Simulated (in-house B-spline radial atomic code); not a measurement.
# La⁴⁺: excited configurations, part 2 of 2

Aim: the energies of several excited configurations of La⁴⁺ above a reference configuration, each from its own self-consistent run.

Calculated with an in-house B-spline radial atomic code; scalar-relativistic (X2C) M06-2X, spin-polarised. Aim: the energies of several excited configurations of La⁴⁺ above a reference configuration, each from its own self-consistent run. The steps go on from the part before.

**6. [Ar] 3d10 4s2 4p5 4d10 4f1 5s2 5p5**

Settings of the run:

```ini
Z = 57
electrons = 53.0
configuration = [Ar] 3d10 4s2 4p5 4d10 4f1 5s2 5p5
hamiltonian = x2c
method = m062x
spin_polarised = True
nucleus = fermi
rms_radius = 4.855
mass_number = 139
atomic_mass = 138.906362927
speed_of_light = 137.035999084
exact_exchange = averaged over the configuration
```

From the record:

```text
{
  "status": "converged",
  "warnings": ["states collapsed into the nucleus by a negative tau potential were left out of the aufbau"],
  "scf [iteration, energy, orbital gradient]": [
    [1, -8482.72249067, 2.13],
    [2, -8475.74780253, 0.624],
    [3, -8478.96874529, 0.721],
    [4, -8482.37605462, 0.191],
    [5, -8482.58410752, 0.0849],
    [6, -8482.66303506, 0.0501],
    [7, -8482.69631178, 0.0152],
    [8, -8482.70230365, 0.0104],
    [9, -8482.70437815, 0.00633],
    [10, -8482.7056547, 0.00281],
    [11, -8482.70581191, 0.000563],
    [12, -8482.70581551, 0.000174],
    [13, -8482.70581574, 7.9e-05],
    [14, -8482.70581579, 3.41e-05],
    [15, -8482.70581581, 1.55e-05],
    [16, -8482.70581582, 1.41e-05],
    [17, -8482.70581582, 5.48e-06],
    [18, -8482.70581582, 1.96e-06],
    [19, -8482.70581582, 7.52e-07],
    [20, -8482.70581582, 2.97e-07]
  ],
  "energy [hartree]": {"total": -8482.70581582, "kinetic": 9079.95434535, "nuclear": -20561.7643487, "coulomb": 3203.2838783, "exact_exchange": -107.622671261, "xc": -96.5570195472},
  "orbitals [hartree, bohr; first row names the columns]": [
    ["name", "occ", "eps", "<r>"],
    ["1s up", 1.0, -1431.1131, 0.024426],
    ["1s down", 1.0, -1431.0816, 0.024426],
    ["2s up", 1.0, -230.97829, 0.10693],
    ["2s down", 1.0, -230.95643, 0.10693],
    ["2p up", 3.0, -207.58052, 0.093895],
    ["2p down", 3.0, -207.55013, 0.093901],
    ["3s up", 1.0, -51.381458, 0.28495],
    ["3s down", 1.0, -51.333031, 0.28486],
    ["3p up", 3.0, -43.836934, 0.28247],
    ["3p down", 3.0, -43.778528, 0.28256],
    ["3d up", 5.0, -32.798436, 0.25923],
    ["3d down", 5.0, -32.760783, 0.25903],
    ["4s up", 1.0, -11.937632, 0.65289],
    ["4s down", 1.0, -11.736066, 0.65286],
    ["4p up", 3.0, -9.423786, 0.68995],
    ["4p down", 2.0, -7.3205629, 1.1104],
    ["4d up", 5.0, -5.6785086, 0.76131],
    ["4d down", 5.0, -5.5331118, 0.76084],
    ["4f up", 1.0, -1.8476449, 1.0046],
    ["5s up", 1.0, -3.0280737, 1.5004],
    ["5s down", 1.0, -2.9101377, 1.5192],
    ["5p up", 3.0, -2.285699, 1.6793],
    ["5p down", 2.0, -4.169345, 1.2802]
  ],
  "sum_r [bohr^k]": {"-1": 368.7416, "1": 30.51206, "2": 34.31133},
  "energy_minus_base [hartree]": 7.43254794
}
```

Run time: 1.3 s. Hardware: 1 thread, shared host.

**7. Configuration [Ar] 3d10 4s2 4p5 4d10 5s2 5p5 5d1**

Settings: those of step 6 with these lines changed.

```diff
@@ -2,3 +2,3 @@
 electrons = 53.0
-configuration = [Ar] 3d10 4s2 4p5 4d10 4f1 5s2 5p5
+configuration = [Ar] 3d10 4s2 4p5 4d10 5s2 5p5 5d1
 hamiltonian = x2c
```

From the record:

```text
{
  "status": "converged",
  "warnings": ["states collapsed into the nucleus by a negative tau potential were left out of the aufbau"],
  "scf [iteration, energy, orbital gradient]": [
    [1, -8482.30232768, 1.71],
    [2, -8475.83535592, 0.615],
    [3, -8482.05553488, 0.163],
    [4, -8482.27241382, 0.135],
    [5, -8482.28342386, 0.0632],
    [6, -8482.28400161, 0.0277],
    [7, -8482.28667297, 0.00352],
    [8, -8482.28692088, 0.0027],
    [9, -8482.2870163, 0.00187],
    [10, -8482.28706908, 0.000685],
    [11, -8482.28710412, 0.00022],
    [12, -8482.28710946, 4.83e-05],
    [13, -8482.28710946, 6.77e-05],
    [14, -8482.28710959, 2.51e-05],
    [15, -8482.28710959, 2.32e-05],
    [16, -8482.2871096, 2.32e-05],
    [17, -8482.2871096, 2.32e-05],
    [18, -8482.28710959, 1.6e-05],
    [19, -8482.2871096, 7.67e-06],
    [20, -8482.28710961, 1.64e-05],
    [21, -8482.28710961, 2.24e-05],
    [22, -8482.28710961, 2.08e-05],
    [23, -8482.28710961, 1.95e-05],
    [24, -8482.28710961, 1.83e-05],
    [25, -8482.28710961, 1.4e-05],
    [26, -8482.28710961, 8.43e-06],
    [27, -8482.28710961, 3.57e-06],
    [28, -8482.28710961, 9.66e-07],
    [29, -8482.28710961, 1.18e-06],
    [30, -8482.28710961, 3.32e-07]
  ],
  "energy [hartree]": {"total": -8482.28710961, "kinetic": 9079.74234201, "nuclear": -20545.2712885, "coulomb": 3187.11263083, "exact_exchange": -107.539784934, "xc": -96.3310090343},
  "orbitals [hartree, bohr; first row names the columns]": [
    ["name", "occ", "eps", "<r>"],
    ["1s up", 1.0, -1431.4086, 0.024426],
    ["1s down", 1.0, -1431.3767, 0.024426],
    ["2s up", 1.0, -231.30208, 0.10694],
    ["2s down", 1.0, -231.27773, 0.10693],
    ["2p up", 3.0, -207.90007, 0.093902],
    ["2p down", 3.0, -207.86659, 0.093909],
    ["3s up", 1.0, -51.7499, 0.28494],
    ["3s down", 1.0, -51.713189, 0.28492],
    ["3p up", 3.0, -44.202705, 0.28246],
    ["3p down", 3.0, -44.156864, 0.28263],
    ["3d up", 5.0, -33.158474, 0.25919],
    ["3d down", 5.0, -33.131879, 0.25914],
    ["4s up", 1.0, -12.263085, 0.65055],
    ["4s down", 1.0, -12.086082, 0.65078],
    ["4p up", 3.0, -9.7354422, 0.68632],
    ["4p down", 2.0, -7.6596113, 1.0884],
    ["4d up", 5.0, -5.9604153, 0.75333],
    ["4d down", 5.0, -5.8541181, 0.75344],
    ["5s up", 1.0, -3.1566346, 1.4757],
    ["5s down", 1.0, -3.0561121, 1.4856],
    ["5p up", 3.0, -2.4024822, 1.6476],
    ["5p down", 2.0, -4.2880162, 1.2562],
    ["5d up", 1.0, -1.4596003, 2.0879]
  ],
  "sum_r [bohr^k]": {"-1": 368.4527, "1": 31.25812, "2": 36.92852},
  "energy_minus_base [hartree]": 7.85125415
}
```

Wall time 1.7 s (1 thread, shared host).

**8. Run with [Ar] 3d9 4s2 4p6 4d10 5s2 5p5 5f1**

Settings: those of step 7 with these lines changed.

```diff
@@ -2,3 +2,3 @@
 electrons = 53.0
-configuration = [Ar] 3d10 4s2 4p5 4d10 5s2 5p5 5d1
+configuration = [Ar] 3d9 4s2 4p6 4d10 5s2 5p5 5f1
 hamiltonian = x2c
```

From the record:

```text
{
  "status": "converged",
  "warnings": ["restarted with heavier damping", "states collapsed into the nucleus by a negative tau potential were left out of the aufbau"],
  "scf [iteration, energy, orbital gradient]": [
    [1, -8458.20724228, 0.203],
    [2, -8458.22876362, 0.00494],
    [3, -8458.22935515, 0.00228],
    [4, -8458.22965905, 0.0015],
    [5, -8458.22997022, 0.000905],
    [6, -8458.23009111, 0.000683],
    [7, -8458.23017346, 0.000407],
    [8, -8458.23020831, 0.000156],
    [9, -8458.23020811, 0.000368],
    [10, -8458.23021406, 8.34e-05],
    [11, -8458.23021517, 2.11e-05],
    [12, -8458.2302153, 1.57e-05],
    [13, -8458.23021536, 2.22e-05],
    [14, -8458.23021539, 8.95e-06],
    [15, -8458.2302154, 9.49e-06],
    [16, -8458.2302154, 1.12e-05],
    [17, -8458.2302154, 1.26e-05],
    [18, -8458.23021541, 6.93e-06],
    [19, -8458.2302154, 2.46e-05],
    [20, -8458.23021541, 1.44e-05],
    [21, -8458.2302154, 1.1e-05],
    [22, -8458.23021537, 2.18e-05],
    [23, -8458.2302154, 1.99e-05],
    [24, -8458.2302154, 2.64e-05],
    [25, -8458.2302154, 2.21e-05],
    [26, -8458.2302154, 1.95e-05],
    [27, -8458.2302154, 1.5e-05],
    [28, -8458.23021541, 1.21e-05],
    [29, -8458.2302154, 4.76e-06],
    [30, -8458.23021541, 3.12e-06],
    [31, -8458.23021541, 1.97e-06],
    [32, -8458.23021541, 1.13e-06],
    [33, -8458.23021541, 1.52e-06],
    [34, -8458.23021541, 5.75e-07],
    [35, -8458.23021541, 3.14e-07]
  ],
  "energy [hartree]": {"total": -8458.23021541, "kinetic": 9057.12251468, "nuclear": -20453.7685978, "coulomb": 3140.01183843, "exact_exchange": -106.106431228, "xc": -95.4895395023},
  "orbitals [hartree, bohr; first row names the columns]": [
    ["name", "occ", "eps", "<r>"],
    ["1s up", 1.0, -1433.0743, 0.024427],
    ["1s down", 1.0, -1433.067, 0.024427],
    ["2s up", 1.0, -233.13516, 0.10691],
    ["2s down", 1.0, -233.01754, 0.10689],
    ["2p up", 3.0, -209.72642, 0.093888],
    ["2p down", 3.0, -209.59899, 0.093852],
    ["3s up", 1.0, -52.954954, 0.28332],
    ["3s down", 1.0, -52.765714, 0.28342],
    ["3p up", 3.0, -45.416613, 0.28045],
    ["3p down", 3.0, -45.195723, 0.28063],
    ["3d up", 5.0, -34.506521, 0.25646],
    ["3d down", 4.0, -34.364036, 0.25781],
    ["4s up", 1.0, -12.607072, 0.64401],
    ["4s down", 1.0, -12.57219, 0.64439],
    ["4p up", 3.0, -10.057624, 0.67825],
    ["4p down", 3.0, -10.021692, 0.67903],
    ["4d up", 5.0, -6.2571281, 0.74008],
    ["4d down", 5.0, -6.2165894, 0.7387],
    ["5s up", 1.0, -3.3151058, 1.4523],
    ["5s down", 1.0, -3.2368028, 1.466],
    ["5p up", 3.0, -2.5368216, 1.6103],
    ["5p down", 2.0, -2.5069116, 1.6316],
    ["5f up", 1.0, -0.79601619, 3.5771]
  ],
  "sum_r [bohr^k]": {"-1": 366.8505, "1": 32.73299, "2": 45.55285},
  "energy_minus_base [hartree]": 31.9081484
}
```

Wall time 8.1 s (1 thread, shared host).

**9. Energies above the reference**

What follows sums up all 2 parts.

| net move | configuration | 2|M_S|+1 | energy above the reference (eV) | largest <r> (bohr) |
| --- | --- | --- | --- | --- |
| 4d → 6s | [Kr] 4d9 5s2 5p5 6s1 | 4 | 118.06 | 3.08 |
| 4p → 4f | [Ar] 3d10 4s2 4p5 4d10 4f1 5s2 5p5 | 4 | 202.25 | 1.68 |
| 4p → 5d | [Ar] 3d10 4s2 4p5 4d10 5s2 5p5 5d1 | 4 | 213.64 | 2.09 |
| 4p → 6p | [Ar] 3d10 4s2 4p5 4d10 5s2 5p5 6p1 | 4 | 226.35 | 3.44 |
| 3d → 4f | [Ar] 3d9 4s2 4p6 4d10 4f1 5s2 5p5 | 4 | 835.47 | 1.69 |
| 3d → 5f | [Ar] 3d9 4s2 4p6 4d10 5s2 5p5 5f1 | 4 | 868.26 | 3.58 |

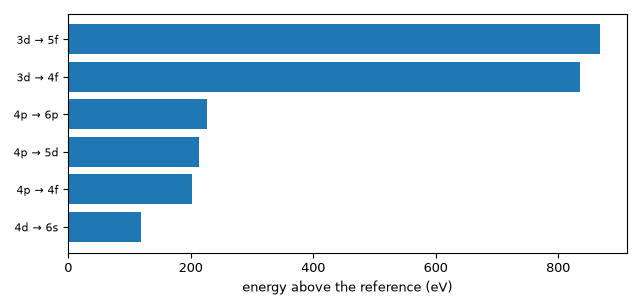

The configurations in order of energy, labelled by the net move of electrons.

What this shows: The lowest of them is 4d → 6s at 118.06 eV and the highest 3d → 5f at 868.26 eV. 6 of them lie more than 60 % above minus the reference's highest level (60.321 eV), in the range where a state can decay by emitting an electron. Two partly filled shells share a symmetry and can mix in the average, which may lower the energy, for: 4p → 4f; 4p → 5d; 4p → 6p. The reference has 2|M_S|+1 = 2; 6 of the configurations differ from it in spin. These are spherical averages at the typed spins, not spectroscopic levels.

Members of this set that are not shown: 1 did not converge.
